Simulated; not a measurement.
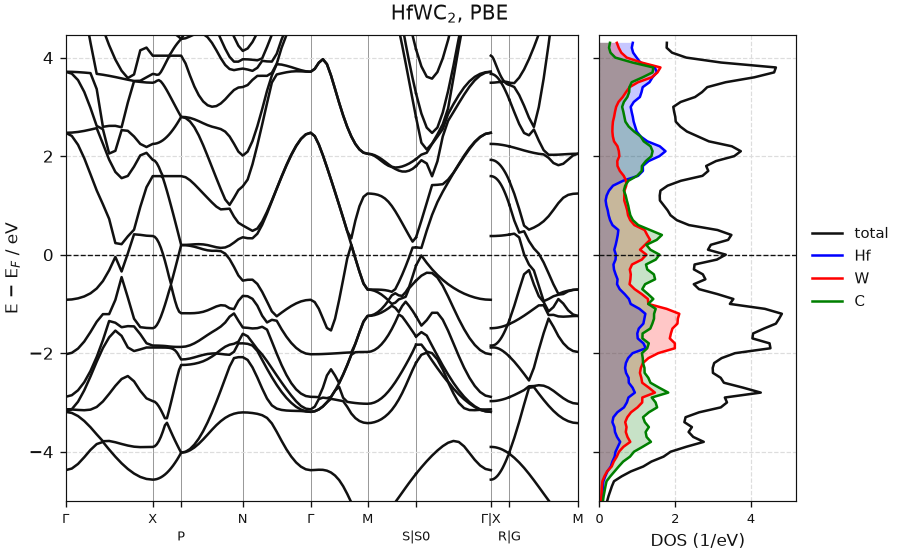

Band structure and density of states of HfWC2, space group I4/mmm (No. 139), 4 atoms in the cell. Level of theory: DFT PBE, scalar-relativistic, plane waves, PAW, no spin polarisation, 16×16×16 k mesh. Energies are counted from the Fermi level. The partial curves are projected on Löwdin-orthogonalised atomic shells.

A metal: 2 bands cross the Fermi level along this path. At Γ the nearest levels lie 0.92 eV below and 2.47 eV above the Fermi level. The density of states at the Fermi level is about 3 per eV and cell (mean within 0.25 eV), or 0.74 per atom. By projected weight, the states within 0.3 eV of the Fermi level are C (50 %), W (35 %) and Hf (15 %).

The structure is an invented one, so it need not be a known or stable phase. Spin-orbit coupling is left out, which matters for W and Hf.

The PBE single point behind this (4 atoms in its input) needed 2.3 min of wall time on one thread of Arm Neoverse V2, with a peak memory of 1.1 GiB. The host was shared, and the program was a development build.
